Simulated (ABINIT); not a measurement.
# Infrared lines of LiBeH₃

LiBeH₃ (space group Pm3̄m, No. 221), a = 3.121 Å. The modes were computed with LDA in ABINIT (a plane-wave cutoff of 1034 eV and 8 × 8 × 8 k-points), at the computed lattice constants. Each line is drawn with a width of 6 cm⁻¹, chosen for the plot; the lines are those of transverse modes, and the longitudinal ones of polar modes lie higher.

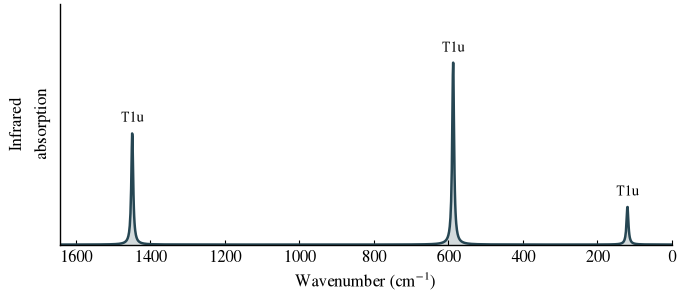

Of the 15 modes at the zone centre three are acoustic. The other 12 lie at four frequencies. In the infrared spectrum the T1u mode at 587.1 cm⁻¹ is the strongest. The crystal has a centre of inversion, so no mode shows in both spectra. The mode at 812 cm⁻¹ has next to no strength in either spectrum. The vibrations raise the dielectric constant from 6.44 (electrons alone) to 92.7.

| frequency (cm⁻¹) | modes | symmetry | infrared (strongest = 100) |
| --- | --- | --- | --- |
| 119.1 | 3 | T1u | 21 |
| 587.1 | 3 | T1u | 100 |
| 811.6 | 3 | T2u | 0 |
| 1448.5 | 3 | T1u | 62 |

The structure was drawn up for calculations; no measured crystal of this kind stands behind it.

Wall times in the study that this comes from, which may hold more runs than are used here (ABINIT, LDA, LiBeH3, 5 atoms, k-mesh 8×8×8, cutoff 38 Ha), on shared hosts:

| run | hardware | wall time |
| --- | --- | --- |
| single point | 4 MPI ranks of Arm Neoverse V1 | 3.8 s |
| zone-centre linear response | 4 MPI ranks of Arm Neoverse V1 | 2.8 min |
| zone-centre analysis | 1 thread of Arm Neoverse V1 | 1.5 s |

Each time is that of one step. Some steps read the files of earlier runs, which need not all be listed here.
